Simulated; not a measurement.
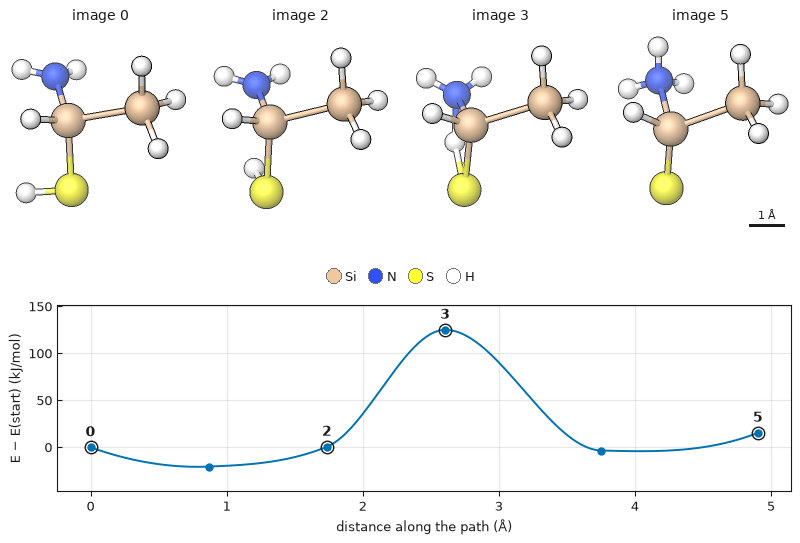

A nudged-elastic-band calculation for Si$_{2}$NH$_{7}$S. Images are numbered from 0 (start) to 5 (end). Style: ball-and-stick. Shown at a tilt.

All numbers below come from RHF/6-31G.

The input:
```yaml
crystal:
  periodic: [false, false, false]
  atoms:
    - {symbol: Si, position_ang: [-0.048188, 0.365737, -0.477161]}
    - {symbol: N, position_ang: [1.232956, 1.226028, 0.273467]}
    - {symbol: S, position_ang: [0.472232, -1.029032, -2.035725]}
    - {symbol: H, position_ang: [0.905423, -0.096002, -2.900977]}
    - {symbol: H, position_ang: [-0.927768, 1.410276, -1.063039]}
    - {symbol: Si, position_ang: [-1.128258, -0.951852, 1.127789]}
    - {symbol: H, position_ang: [1.594065, 2.063492, -0.155105]}
    - {symbol: H, position_ang: [1.959080, 0.729517, 0.765233]}
    - {symbol: H, position_ang: [-0.115575, -1.758698, 1.864105]}
    - {symbol: H, position_ang: [-2.106395, -1.876922, 0.497241]}
    - {symbol: H, position_ang: [-1.837571, -0.082544, 2.104170]}
basis:
  gaussian: {orbitals: 6-31G}
hamiltonian: {xc: hf}
neb:
  images: 4
  climbing: true
  max_iterations: 40
  initial_path: linear
  final_atoms:
    - {symbol: Si, position_ang: [-0.363749, 0.022674, -0.951536]}
    - {symbol: N, position_ang: [1.297198, 0.892484, -0.340464]}
    - {symbol: S, position_ang: [0.215209, -1.170592, -2.425264]}
    - {symbol: H, position_ang: [1.708266, 1.312306, -1.172143]}
    - {symbol: H, position_ang: [-1.084079, 1.315271, -1.189751]}
    - {symbol: Si, position_ang: [-1.109570, -0.877488, 1.087796]}
    - {symbol: H, position_ang: [1.210509, 1.596181, 0.389662]}
    - {symbol: H, position_ang: [1.934020, 0.159834, -0.035992]}
    - {symbol: H, position_ang: [-0.119587, -1.871031, 1.591007]}
    - {symbol: H, position_ang: [-2.421359, -1.549702, 0.903127]}
    - {symbol: H, position_ang: [-1.266858, 0.170063, 2.143559]}
```

Launched with:
```bash
dft run in.yaml --threads 4 --pin off --events-out ev --progress --plain --max-ram 9574MiB
```

What happens along the path, and what is the barrier?

Answer. Relative to the start the highest point is image 3 at +125.1 kJ/mol and the end lies at +15.4 kJ/mol, but the profile dips to −20.5 kJ/mol at image 1 on the way, so an end point isn't at the bottom of its valley along this path. A hydrogen atom shifts from one atom to another. Breaking: H–S (1.34 → 3.16 Å). Forming: H–N (3.45 → 1.02 Å). The band converged in 27 iterations. The largest component of the band force went from 18 to 0.035 eV/Å. The climbing image converged on the top of the path. The largest force component is 2.13 eV/Å at the start and 2.30 eV/Å at the end; unless such forces sit on atoms held in place, that end is no minimum, and the barrier measured from it can be far off.

Limits of the set-up: the basis has no polarisation functions, which atoms past neon need; Hartree-Fock leaves out electron correlation.

Time and hardware: a run of the calculation behind this (11 atoms in its input) took 76 s on 4 threads of Arm Neoverse V1. The host was shared, so the time is rough. The program was a development build.
